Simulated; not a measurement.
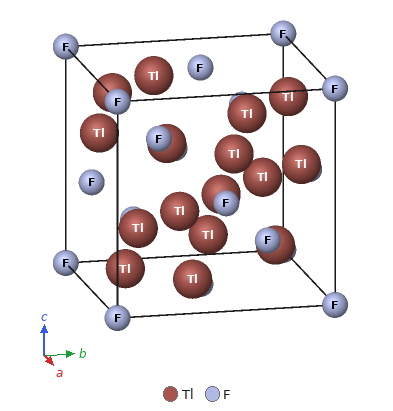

A spheres-only rendering, viewed slightly off an axis. The conventional unit cell is drawn as a box. Cell: a = 8.96 Å, b = 8.96 Å, c = 8.96 Å, α = 90.00°, β = 90.00°, γ = 90.00°.

The structure was taken from a structure type filled with these elements by a generator (whether the compound takes this form wasn't checked). Earlier steps of the study, as a rule a relaxation of our own, may have changed the cell and positions, so they can lie some per cent off the listed ones. It went into a calculation with the program.

Question: What can be read from this drawing?

Answer: The compound is Tl2F. The lattice is face-centred cubic and the space group Fd-3m (No. 227). This arrangement goes by the name cubic Laves phase (C15, MgCu₂ type). With Z = 8, the cell contains 16 Tl, 8 F.

Computational set-up: DFT PBE, scalar-relativistic, plane waves, PAW, an energy cutoff of 420 eV, k-points about 0.15 Å⁻¹ apart, Gaussian smearing of 0.1 eV, no spin polarisation.

Question: Classify it as metallic or gapped, with the value.

Answer: A metal: bands cross the Fermi level.

Question: Predict the Bader charges.

Answer: Tl +0.40 e; F -0.80 e.

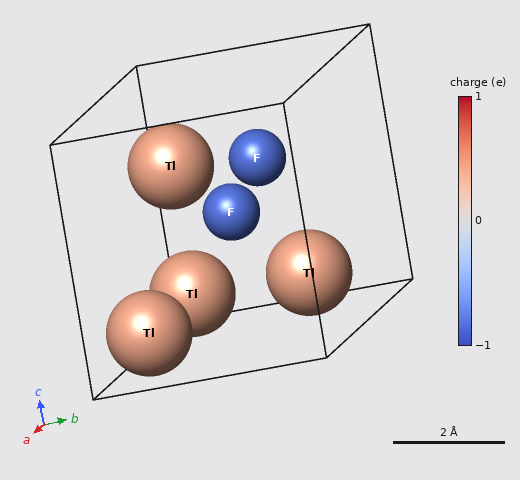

The atoms coloured by those charges. The run's cell of 6 atoms is drawn, so axes and origin can differ from the first picture.

Question: Does the calculation find this structure at rest?

Answer: Yes. All forces vanish to within 0.01 eV/Å. The pressure is 0.0 GPa, close to zero.

Timing: the PBE single point behind this (6 atoms in its input) took 1.8 min (wall time) on one thread of Arm Neoverse N1, with a peak memory of 0.68 GiB. Launch command: `dft run input.yaml --threads 1 --pin off --max-ram 2560MiB --backend cpu --events-out ev --progress --plain --runs-dir out`. The host was shared, so the time is rough. The program was a development build.
